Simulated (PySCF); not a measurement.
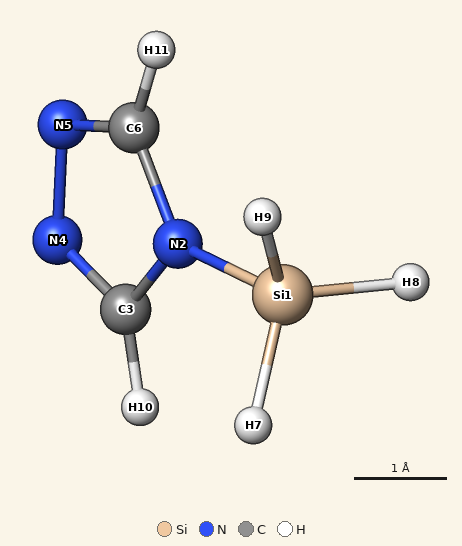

**Figure 1.** The input geometry of run 1 (ball-and-stick view, seen at a tilt; atoms are numbered from 1 in the order of the input). Bond lengths as drawn: C–H 1.09 Å, C–N 1.30 to 1.37 Å, H–Si 1.49 Å, N–N 1.36 Å and N–Si 1.78 Å.

# C2H5N3Si: one change and its effect

System: C2H5N3Si, SMILES [SiH3]n1cnnc1.
Method of run 1: GIAO PBE0/6-31G* NMR shielding, non-relativistic, gas phase (PySCF 2.14.0).

The geometry comes from this level: PBE0-D3(BJ)/def2-SVP. Text and figures count atoms from 1; the logs count them from 0 in places.

Input, run 1:
```
{"job": {"kind": "nmr", "xc": "PBE0", "basis": "6-31G*", "pop": true}, "charge": 0, "multiplicity": 1}
Si    -1.612151     0.250037     0.167506
N      0.143818    -0.014354     0.008084
C      1.088726     0.810727    -0.553007
N      2.266445     0.256209    -0.541429
N      2.134010    -0.971703     0.032904
C      0.880599    -1.122584     0.350989
H     -1.810216     1.714772     0.327422
H     -2.316277    -0.244766    -1.046825
H     -2.050679    -0.504129     1.371367
H      0.861411     1.802535    -0.943215
H      0.452004    -2.000229     0.834516
```

The first line tells a small driver script what to run in PySCF; the rest is the geometry in Å.

Command:
```bash
OMP_NUM_THREADS=1 python <driver script> task.json out
```

Hardware: 1 CPU thread, shared host.

Output (run 1):
```
coarse grid: 10088 points
cycle   1  E = -532.5457551092  dE =  9.677e-01  |g| = 3.699e-01  |ddm| = 3.441e+00
cycle   2  E = -532.4725885240  dE =  7.317e-02  |g| = 6.797e-01  |ddm| = 1.109e+00
cycle   3  E = -532.5845425188  dE = -1.120e-01  |g| = 8.817e-02  |ddm| = 7.029e-01
cycle   4  E = -532.5858683577  dE = -1.326e-03  |g| = 4.213e-02  |ddm| = 9.316e-02
cycle   5  E = -532.5862260925  dE = -3.577e-04  |g| = 9.352e-03  |ddm| = 3.622e-02
cycle   6  E = -532.5862440093  dE = -1.792e-05  |g| = 2.325e-03  |ddm| = 9.560e-03
cycle   7  E = -532.5862454173  dE = -1.408e-06  |g| = 3.876e-04  |ddm| = 2.554e-03
final grid: 94184 points
cycle   8  E = -532.5286253874  dE = -2.116e-05  |g| = 5.653e-03  |ddm| = 1.616e-02
cycle   9  E = -532.5286232223  dE =  2.165e-06  |g| = 6.615e-03  |ddm| = 1.229e-02
cycle  10  E = -532.5286335200  dE = -1.030e-05  |g| = 1.130e-03  |ddm| = 6.593e-03
cycle  11  E = -532.5286337939  dE = -2.739e-07  |g| = 3.650e-04  |ddm| = 1.151e-03
cycle  12  E = -532.5286338202  dE = -2.636e-08  |g| = 1.259e-04  |ddm| = 3.492e-04
cycle  13  E = -532.5286338235  dE = -3.246e-09  |g| = 2.160e-05  |ddm| = 1.028e-04
cycle  14  E = -532.5286338236  dE = -1.170e-10  |g| = 2.898e-06  |ddm| = 2.449e-05
converged SCF energy = -532.5286338236

GIAO shielding tensors (ppm)
atom      isotropic    diamagn.    paramagn.     s11        s22        s33       span
  0 Si     438.005     882.009    -444.004    413.058    425.467    475.490     62.431
  1 N      112.227     325.698    -213.470     25.266    109.256    202.160    176.894
  2 C       57.814     254.836    -197.022    -29.398     80.053    122.789    152.187
  3 N      -67.327     325.098    -392.425   -301.174    -93.535    192.729    493.903
  4 N      -67.644     325.072    -392.716   -301.926    -93.514    192.507    494.432
  5 C       57.848     254.841    -196.993    -29.431     80.095    122.879    152.309
  6 H       26.547      29.369      -2.822     22.810     25.756     31.075      8.266
  7 H       26.716      29.107      -2.391     23.721     24.528     31.900      8.179
  8 H       26.547      29.362      -2.815     22.814     25.748     31.079      8.265
  9 H       24.353      29.411      -5.058     21.428     24.319     27.311      5.883
 10 H       24.347      29.394      -5.047     21.427     24.306     27.308      5.881
```

For run 2 the input was changed thus:
```diff
-"basis": "6-31G*"
+"basis": "6-31G"
```

How does run 2 compare with run 1?

The total energy of run 2 is 85.6 kcal/mol higher, which measures the change of settings and not a stability. The HOMO goes from −7.21 to −7.06 eV. The LUMO goes from −0.05 to −0.10 eV. The dipole moment goes from 5.63 to 6.40 D. Of all shieldings, the largest change is that of Si1, by +28.3 ppm. The number of SCF iterations is the same. The basis functions go from 98 to 68.

Output (run 2):
```
coarse grid: 10088 points
cycle   1  E = -532.4089058772  dE =  1.100e+00  |g| = 3.480e-01  |ddm| = 3.525e+00
cycle   2  E = -532.3271201012  dE =  8.179e-02  |g| = 7.047e-01  |ddm| = 1.547e+00
cycle   3  E = -532.4492550489  dE = -1.221e-01  |g| = 6.244e-02  |ddm| = 8.672e-01
cycle   4  E = -532.4497665542  dE = -5.115e-04  |g| = 4.462e-02  |ddm| = 9.184e-02
cycle   5  E = -532.4501860796  dE = -4.195e-04  |g| = 7.117e-03  |ddm| = 4.297e-02
cycle   6  E = -532.4501998495  dE = -1.377e-05  |g| = 1.230e-03  |ddm| = 1.020e-02
cycle   7  E = -532.4502003350  dE = -4.855e-07  |g| = 3.548e-04  |ddm| = 2.100e-03
final grid: 94184 points
cycle   8  E = -532.3921574233  dE = -1.640e-05  |g| = 5.243e-03  |ddm| = 1.728e-02
cycle   9  E = -532.3921564818  dE =  9.414e-07  |g| = 5.811e-03  |ddm| = 1.237e-02
cycle  10  E = -532.3921645753  dE = -8.093e-06  |g| = 1.205e-03  |ddm| = 6.639e-03
cycle  11  E = -532.3921649152  dE = -3.399e-07  |g| = 2.934e-04  |ddm| = 1.375e-03
cycle  12  E = -532.3921649329  dE = -1.763e-08  |g| = 9.198e-05  |ddm| = 3.327e-04
cycle  13  E = -532.3921649347  dE = -1.870e-09  |g| = 1.318e-05  |ddm| = 1.015e-04
cycle  14  E = -532.3921649348  dE = -5.946e-11  |g| = 2.450e-06  |ddm| = 2.407e-05
converged SCF energy = -532.3921649348

GIAO shielding tensors (ppm)
atom      isotropic    diamagn.    paramagn.     s11        s22        s33       span
  0 Si     466.313     880.499    -414.186    436.491    442.977    519.471     82.979
  1 N      112.689     337.835    -225.146     18.507    113.232    206.328    187.822
  2 C       60.688     254.089    -193.402    -27.994     83.722    126.335    154.329
  3 N      -81.468     327.481    -408.949   -330.717    -98.674    184.987    515.704
  4 N      -81.807     327.496    -409.303   -331.552    -98.613    184.744    516.296
  5 C       60.727     254.099    -193.372    -28.016     83.761    126.437    154.453
  6 H       27.240      28.861      -1.621     22.828     26.375     32.517      9.689
  7 H       27.330      28.567      -1.236     23.379     25.264     33.349      9.970
  8 H       27.240      28.857      -1.617     22.833     26.367     32.521      9.688
  9 H       24.745      28.899      -4.155     22.335     24.592     27.308      4.973
 10 H       24.740      28.887      -4.146     22.336     24.578     27.307      4.971
```

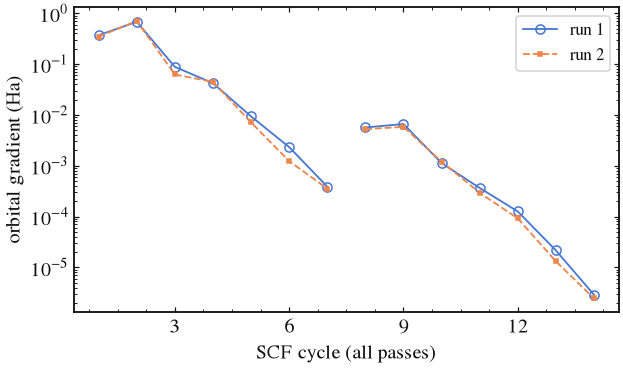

**Figure 2.** Convergence of the two runs: orbital gradient against the SCF cycle. A break in a curve parts two SCF passes (coarse and final grid). Run 1 takes 14 cycles in all, and run 2 takes 14.

The two runs side by side:

| quantity | run 1 | run 2 |
| --- | --- | --- |
| outcome | converged | converged |
| total energy (hartree) | −532.528634 | −532.392165 |
| HOMO (eV) | −7.21 | −7.06 |
| LUMO (eV) | −0.05 | −0.10 |
| dipole moment (D) | 5.63 | 6.40 |
| shielding of Si1 (ppm) | 438.0 | 466.3 |
| shielding of C3 (ppm) | 57.8 | 60.7 |
| shielding of N4 (ppm) | −67.3 | −81.5 |
| shielding of N5 (ppm) | −67.6 | −81.8 |
| shielding of C6 (ppm) | 57.8 | 60.7 |
| shielding of H7 (ppm) | 26.5 | 27.2 |
| shielding of H9 (ppm) | 26.5 | 27.2 |
| SCF iterations | 14 | 14 |
| basis functions | 98 | 68 |
| wall time (shared host) | 9 s | 6.6 s |

Hardware for the timed runs behind this: one thread of Arm Neoverse V1. The machines were shared with other jobs.
